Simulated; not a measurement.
# Where Se sits on Mg(0001)

Se atoms on one face of a Mg(0001) slab of four planes, one for every four atoms of the outermost plane. The atoms were relaxed with PBE. Deeper planes are drawn paler.

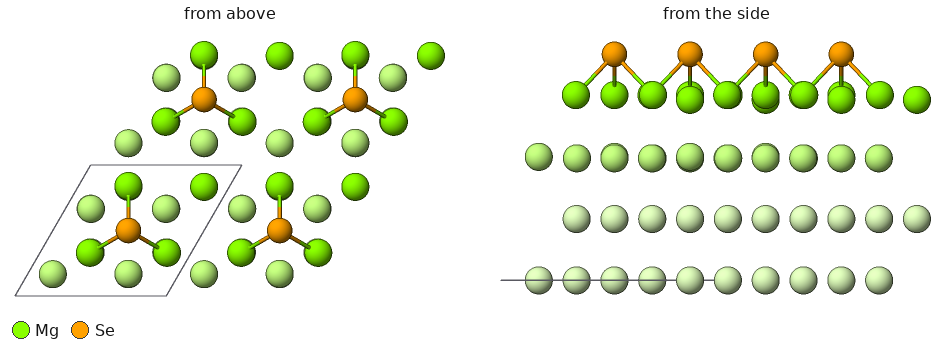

Each Se sits in a hollow between three atoms, 1.78 Å above the outermost plane of Mg, with Se–Mg distances of 2.56 Å. No atom of the second plane lies below it, which makes it the fcc hollow. Whether another site would be lower in energy isn't told by this run.

The run (relaxation of atoms and DOS, PBE, Mg16Se, 17 atoms, k-mesh 6×6×1, cutoff 420 eV) took 74 s on 4 threads of Arm Neoverse V1, shared host.
